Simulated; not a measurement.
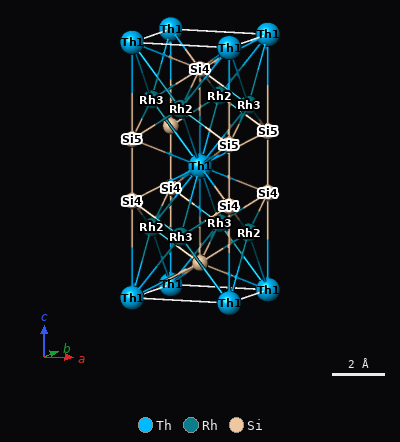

*The input geometry (ball-and-stick view of the cell 2 times as large as that of the calculation, set on its symmetry axes, seen slightly off an axis; atoms are numbered from 1 in the order of the input).*

**Single-point calculation, with input and output: ThRh₂Si₂**

- system: ThRh₂Si₂ (5 atoms in the cell)
- method: DFT, PBE, plane waves, PAW, no spin polarisation

The structure was built on a prototype by a generator; it need not be a known phase. Figures and captions count atoms from 1; the log counts them from 0 in places.

### Input file
```yaml
crystal:
  lattice:
    - [-2.039812918888, 2.039812918888, 5.032040737806]
    - [2.039812918888, -2.039812918888, 5.032040737806]
    - [2.039812918888, 2.039812918888, -5.032040737806]
  atoms:
    - { symbol: Th, position: [-1.656364003155e-19, -1.656364003155e-19, -9.548869633518e-35] }
    - { symbol: Rh, position: [0.75, 0.25, 0.5] }
    - { symbol: Rh, position: [0.25, 0.75, 0.5] }
    - { symbol: Si, position: [0.3794428865645, 0.3794428865645, -2.668638200034e-34] }
    - { symbol: Si, position: [0.6205571134355, 0.6205571134355, -3.252196648751e-34] }
basis:
  ecutwfc: 420
  ecutrho_ratio: 4
kpoints:
  mp_grid: { grid: [12, 12, 12] }
hamiltonian:
  xc: pbe
scf:
  occupations: { method: gaussian, width: 0.05 }
  mixing: { algorithm: msr1, beta: 0.5 }
output:
  forces: true
  stress: true
accuracy: medium
```

Machine: 8 threads of Arm Neoverse V1, 24 GiB of memory available, shared host.

Run as:
```bash
dft run input.yaml --threads 8 --pin off --max-ram 12288MiB --backend cpu --events-out ev --progress --plain --runs-dir out
```

### Output
```
basis.fft_grid_basis auto: the FFT boxes are laid along the combinations [[1, 0, 1], [0, 1, 1], [0, 0, 1]] of the cell's own vectors, 4.080, 4.080 and 5.800 Å long. The dense box has 30×30×40 points. Along the cell's own vectors, as sized, it would have 40×40×40, 1.78 times as many. Of the 16 symmetry operations that the crystal satisfies within crystal.symmetry.tolerance (time reversal apart; of a slab, those that keep its plane) the dense box along the cell's own vectors carries 16, and the one as laid loses 12 of those. basis.fft_grid_basis: typed keeps the cell's own vectors: state it where this run's energies or levels are differenced outside the engine with another run's, or held beside a run that keeps those vectors.
Engine: dft, aarch64-unknown-linux-gnu
Pseudopotentials: kind: paw
Pseudopotential: Th, paw, valence charge 12, recommended cutoff 420 eV (normal), Th.paw
Pseudopotential: Rh, paw, valence charge 17, recommended cutoff 420 eV (normal), Rh.paw
Pseudopotential: Si, paw, valence charge 4, recommended cutoff 420 eV (normal), Si.paw
Functional definition: PBE
  parameter kappa = 0.804
  parameter beta = 0.06672455060314922
  exchange = pbe_x(kappa = kappa, mu = beta*pi^2/3)
  correlation = pbe_c(beta = beta)
Crystal: 5 atoms, lattice volume = 83.750 Å³
Basis set: ecut = 420 eV, 1653 PW (Γ), FFT grids on a1+a3, a2+a3, a3, exchange–correlation on 60×60×80 points (8 copies of the dense FFT grid, shifted against one another)
Bands: 32, of which v1, the nominal top of the filled ones, is band 27 counted from 1 (26 counted from 0)
Symmetry: 16 space group operations
Space group: I4/mmm (ITA 139), of the structure as read, at distance tolerance 4.4e-5 Å
k-points: 163 of 1728
Non-local potential: Th, projectors of the file, l = 0: 3, l = 1: 2, l = 2: 2, l = 3: 3
Non-local potential: Rh, projectors of the file, l = 0: 3, l = 1: 2, l = 2: 2, l = 3: 1
Non-local potential: Si, projectors of the file, l = 0: 2, l = 1: 2, l = 2: 2
PAW form: soft (Blöchl's): semilocal exchange-correlation on the pseudo side does not see the compensation charge
PAW one-centre angular grid: Th, 590 points (default); XC on 64 Gauss nodes
PAW one-centre angular grid: Rh, 590 points (default); XC on 64 Gauss nodes
PAW one-centre angular grid: Si, 110 points (default); XC on 64 Gauss nodes
Initial density: superposition of atomic densities (neutral atoms: chi_scale 0, normalization atom), corrected by the library's trained network
Initial wavefunctions: pseudopotential atomic-orbital guess
Functional: x = pbe(κ = 0.804, μ = 0.2195149727645171), c = pbe(β = 0.06672455060314922)
SCF iter   1: F=—  HF=-27316.490772 eV  |F-HF|=—  |Δ(HF+E_count)|=         —  Δρ=3.93e-3  dr2=9.71e-3  ethr=1.77e-3  ⟨swp⟩=5.8  Hψ=19759  notcnv=0
preconditioner: auto → Kerker (q_TF=auto, 2.536 Å⁻¹)  [metal: Δε(μ)=0.005 eV  Ē_g=7.645 eV  σ=0.050 eV  W_gap=0.06  n_scr=32 (ndim 8)  ℏωp=24.3 eV  f_vac=0.000  D(μ)=2.79/eV (n_scr^D=22)]
SCF iter   2: F=—  HF=-27316.491613 eV  |F-HF|=—  |Δ(HF+E_count)|=   8.40e-4  Δρ=1.99e-3  dr2=3.56e-3  ethr=1.80e-5  ⟨swp⟩=2.1  Hψ=9022  notcnv=0  defer=1
SCF iter   3: F=—  HF=-27316.491410 eV  |F-HF|=—  |Δ(HF+E_count)|=   2.02e-4  Δρ=9.76e-4  dr2=8.50e-4  ethr=6.59e-6  ⟨swp⟩=2.5  Hψ=7521  notcnv=0  defer=2
SCF iter   4: F=—  HF=-27316.491289 eV  |F-HF|=—  |Δ(HF+E_count)|=   1.22e-4  Δρ=4.64e-4  dr2=2.34e-4  ethr=1.57e-6  ⟨swp⟩=1.3  Hψ=5707  notcnv=0  defer=2
SCF iter   5: F=—  HF=-27316.491233 eV  |F-HF|=—  |Δ(HF+E_count)|=   5.57e-5  Δρ=1.06e-4  dr2=1.33e-5  ethr=4.33e-7  ⟨swp⟩=2.1  Hψ=7419  notcnv=0  defer=2
SCF iter   6: F=—  HF=-27316.491226 eV  |F-HF|=—  |Δ(HF+E_count)|=   7.23e-6  Δρ=1.56e-5  dr2=4.63e-7  ethr=2.46e-8  ⟨swp⟩=2.0  Hψ=7466  notcnv=0  defer=2
SCF iter   7: F=-27316.491226 eV  HF=-27316.491226 eV  |F-HF|=2.99e-9  |Δ(HF+E_count)|=   6.51e-8  Δρ=3.22e-6  dr2=6.92e-9  ethr=1.85e-10  ⟨swp⟩=4.9  Hψ=19153  notcnv=0
SCF 1 converged in 7 iterations: F = -27316.491226 eV  dr2 = 6.92e-9
  greatest PAW one-centre occupation: 1.000 electrons in one spin orbital (limit 2), on the Rh atom at site 2 (counted from 0), in its partial waves of l = 0
```

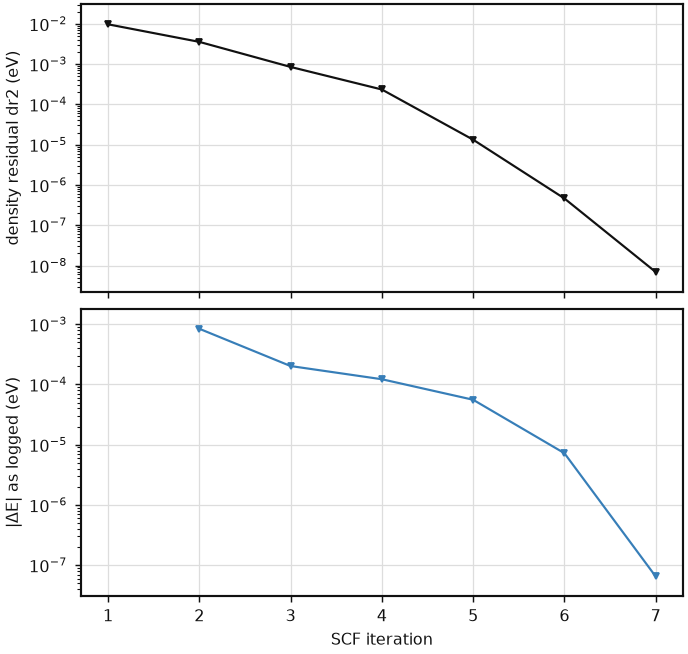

*Convergence of the self-consistent field: density residual dr2 and size of the energy change against the SCF iteration.*

The residual falls at every step.

```
SCF converged after 7 iterations
Free energy (F): -27316.491226 eV
Harris-Foulkes:  -27316.491226 eV  (|F-HF|=2.99e-9)
Internal energy: -27316.487635 eV  (E = F + TS)
E sigma→0 (E₀):  -27316.489431 eV
Entropy (-TS):   -0.003591 eV (-0.718 meV/atom)
Fermi energy:    17.037280 eV
--- Per-component energies (eV) ---
  E_band       = -254.520042
  E_kinetic    = 1465.581113
  E_local      = -5217.497791  (includes V_loc(G=0)·N_el)
  E_nonlocal   = 915.997181
  E_hartree    = 2006.104768
  E_xc         = -949.728108
  E_vxc        = -837.101003  (∫ρ·V_xc dr)
  E_paw        = -20247.754508  (= ΣΔE_a)
  E_vpaw       = -593.716108  (= ΣTr[D̂ρ^β])
  E_aug_tail   = 0.001758  (compensation charges beyond the density's cutoff)
  E_ewald      = -5289.192048
  E_smearing   = -0.003591  (= −TS)
  E_closure    = 0.000000  (closes the sum)
  Σ components = -27316.491226   (vs F -27316.491226, Δ=0.00e0)
--- Forces (eV/Å), atoms counted from 1 ---
  atom   1  Th    -0.00000000    -0.00000000     0.00000000
  atom   2  Rh     0.00000000     0.00000000     0.00000000
  atom   3  Rh     0.00000000     0.00000000     0.00000000
  atom   4  Si     0.00000000     0.00000000     0.01988328
  atom   5  Si     0.00000000    -0.00000000    -0.01988328
  max |Σ_I F_I| component: 3.12e-17 eV/Å
--- Stress (GPa, compression-positive) ---
        4.930751       0.000000       0.000000
        0.000000       4.930751       0.000000
        0.000000      -0.000000       5.182923
  P = ⅓ Tr σ = 5.0148 GPa (50.148 kbar)
```

### Results in brief

- outcome: converged
- space group (tolerance 0.01 Å): I4/mmm (139)
- electrons treated: 54
- free energy: −27316.4912 eV
- Fermi energy: 17.037 eV
- pressure: 5.01 GPa
- largest force (length of the vector): 0.020 eV/Å
- wall time: 3.3 s (CPU time 25 s)
- peak memory: 0.69 GiB

### Remarks

Settings chosen away from the usual ones: scf.mixing.algorithm = "msr1", scf.mixing.beta = 0.5, accuracy = "medium", kpoints.mp_grid.grid = [12, 12, 12]. Spin–orbit coupling is left out, which matters for Th. The cell is under a pressure of 5.0 GPa at this level, so it is not at its equilibrium volume.
